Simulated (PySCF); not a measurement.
## Geometry relaxation of GeNH3Cl

System: GeNH3Cl, multiplicity 2.
Method: PBE0-D3(BJ)/def2-SVP geometry optimisation, gas phase (PySCF 2.14.0).

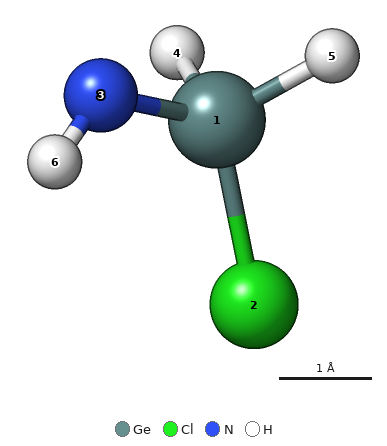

**Figure 1.** The input geometry (ball-and-stick view, seen at a tilt; atoms are numbered from 1 in the order of the input). Sticks mark near contacts.

## Input
```
{"job": {"xc": "PBE0", "basis": "def2-SVP", "d3": "d3bj", "grid": 2, "kind": "geom", "shake": 0.01}, "charge": 0, "multiplicity": 2}
Ge    -0.016010    -0.015731    -0.421880
Cl    -0.480685    -2.061033    -0.305019
N      0.252264     0.783810     1.102277
H     -1.159036     0.724728    -1.091525
H      1.173153     0.199434    -1.315334
H      0.251355     0.336786     2.008390
```

The first line tells a small driver script what to run in PySCF; the rest is the geometry in Å.

Launch command:
```bash
OMP_NUM_THREADS=1 python <driver script> task.json out
```

## The program's output
```
step   0  E = -2592.79913455  max force = 0.033439
step   1  E = -2592.80770194  max force = 0.010018
step   2  E = -2592.80818807  max force = 0.004577
step   3  E = -2592.80828227  max force = 0.000683
step   4  E = -2592.80828724  max force = 0.000321
optimisation converged
```

## Trajectory as extended XYZ (Å, eV, eV/Å), 5 frames, from step=0 to step=4
```
6
Properties=species:S:1:pos:R:3:forces:R:3 step=0 energy=-70553.65812
Ge   -0.0160   -0.0157   -0.4219   -0.4272   0.1608  -1.7195
Cl   -0.4807   -2.0610   -0.3050   -0.2618  -1.3136   0.0480
N     0.2523    0.7838    1.1023    0.5425   1.6484   1.5668
H    -1.1590    0.7247   -1.0915   -0.4688   0.0760  -0.0657
H     1.1731    0.1994   -1.3153    0.6901  -0.0789  -0.2203
H     0.2514    0.3368    2.0084   -0.0748  -0.4927   0.3907
6
Properties=species:S:1:pos:R:3:forces:R:3 step=1 energy=-70553.89125
Ge    0.0879    0.0262   -0.5257    0.0460  -0.4049   0.0393
Cl   -0.3639   -2.1270   -0.3302    0.1073   0.5152   0.0147
N     0.4017    0.8794    1.0918   -0.0486  -0.1159  -0.1188
H    -1.1455    0.6754   -1.1782    0.1100  -0.0135   0.0340
H     1.3860    0.1238   -1.3610   -0.2062   0.0269   0.0992
H     0.3407    0.2305    1.8914   -0.0085  -0.0078  -0.0684
6
Properties=species:S:1:pos:R:3:forces:R:3 step=2 energy=-70553.90448
Ge    0.0910    0.0248   -0.5274   -0.0323  -0.2354   0.0558
Cl   -0.3569   -2.1052   -0.3086    0.0478   0.2153   0.0105
N     0.3986    0.8714    1.0860   -0.0092  -0.0196  -0.0043
H    -1.1339    0.6760   -1.1777   -0.0013   0.0268  -0.0235
H     1.3741    0.1289   -1.3597    0.0008   0.0239  -0.0272
H     0.3338    0.2122    1.8755   -0.0058  -0.0110  -0.0113
6
Properties=species:S:1:pos:R:3:forces:R:3 step=3 energy=-70553.90704
Ge    0.0925    0.0228   -0.5283   -0.0215  -0.0281  -0.0100
Cl   -0.3510   -2.0904   -0.2904    0.0010  -0.0106   0.0067
N     0.3960    0.8646    1.0859    0.0105   0.0272   0.0351
H    -1.1297    0.6790   -1.1818    0.0029   0.0092  -0.0127
H     1.3712    0.1336   -1.3664    0.0116   0.0112  -0.0201
H     0.3277    0.1986    1.8691   -0.0045  -0.0088   0.0010
6
Properties=species:S:1:pos:R:3:forces:R:3 step=4 energy=-70553.90718
Ge    0.0924    0.0223   -0.5281   -0.0041  -0.0052  -0.0081
Cl   -0.3497   -2.0907   -0.2876    0.0000  -0.0106   0.0035
N     0.3958    0.8645    1.0872    0.0053   0.0150   0.0165
H    -1.1283    0.6798   -1.1839    0.0011   0.0025  -0.0055
H     1.3705    0.1356   -1.3687    0.0008   0.0043  -0.0059
H     0.3261    0.1968    1.8692   -0.0031  -0.0060  -0.0006
```

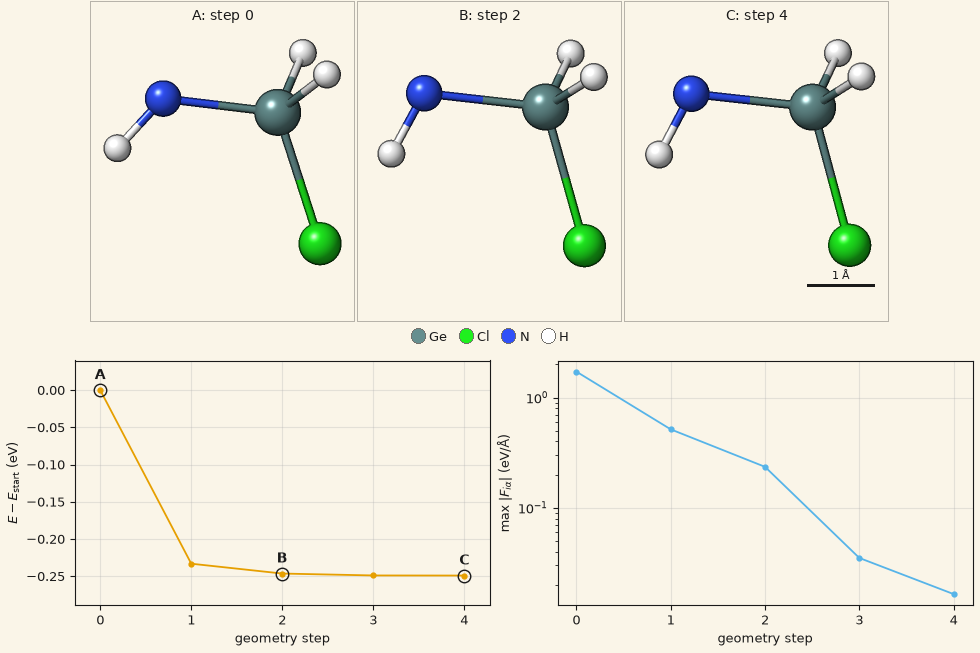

**Figure 2.** Frames of the relaxation (ball-and-stick view, seen on its broad side) above the curves, on which the letters mark them (steps are counted from 0).

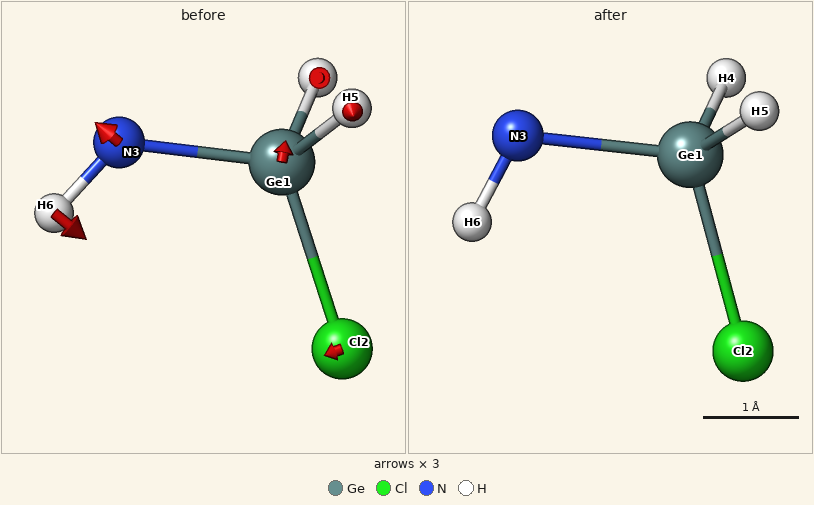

**Figure 3.** Before (left) and after (right) the relaxation, at one scale (ball-and-stick view, seen on its broad side). The red arrows give the displacements, magnified 3 times. H6 moves most after the best rigid fit: 0.15 Å. Largest moves by element: H 0.15 Å, N 0.12 Å, Ge 0.08 Å, Cl 0.07 Å. Among the contacts that change: Ge1–N3 1.742 → 1.847 Å, Ge1–Cl2 2.101 → 2.172 Å, Ge1–H5 1.503 → 1.534 Å, N3–H6 1.010 → 1.031 Å. Among the angles that change: Ge1–N3–H6 125.6° → 110.9°, H4–Ge1–H5 105.3° → 113.4°, Cl2–Ge1–N3 115.6° → 112.3°. Over 4 geometry steps the energy falls by 0.249 eV. The largest force component goes from 1.7 to 0.017 eV/Å. (Atoms are counted from 1 in the order of the input.)

## Summary

- outcome: converged
- total energy: −2592.808287 hartree
- ⟨S²⟩: 0.754
- dipole moment: 0.49 D
- point group: Cs
- hardware: 1 CPU thread, shared host
- wall time: 39 s
- peak memory: 0.41 GiB

Hardware: one thread of Arm Neoverse N1. The machine was shared with other jobs.
